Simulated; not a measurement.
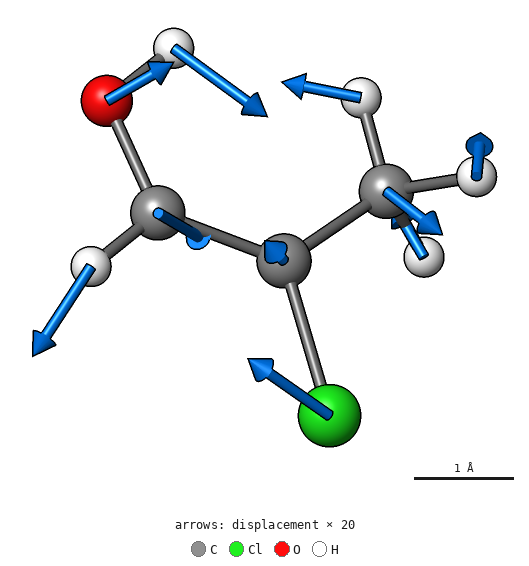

This is a relaxation of C$_{3}$H$_{5}$ClO. The starting structure is drawn; blue arrows show the displacements, 20 times their true length. The two geometries are superimposed by the best rigid fit.

A ball-and-stick model, seen at a tilt.

The run was meant to prepare an end point of a later path (torsion) calculation, from a guessed geometry; whether the relaxed structure still is that end point isn't judged here.

These are results of an electronic-structure code, RKS LDA/6-31G*, not measurements. (no spin polarisation; force threshold 0.015 eV/Å; at most 40 steps)

Q: What happened in the run?

A: The atom that moves furthest after the best rigid fit is an H atom (0.062 Å). Largest moves by element: H 0.062 Å, C 0.059 Å, Cl 0.058 Å, O 0.040 Å. Among the contacts that change: C–H 1.010 → 1.097 Å, C–C 1.396 → 1.343 Å, C–H 1.056 → 1.109 Å, C–H 1.151 → 1.107 Å. Among the angles between lasting bonds that change: C–C–H 116.9° → 112.2°, C–C–H 108.1° → 111.5°, C–O–H 112.3° → 109.0°. Over 5 geometry steps the energy falls by 0.371 eV. The largest force component goes from 4.4 to 0.0059 eV/Å. Cost: 14 s on 1 thread of Arm Neoverse V2, with other jobs on the host, peak memory 0.12 GiB.
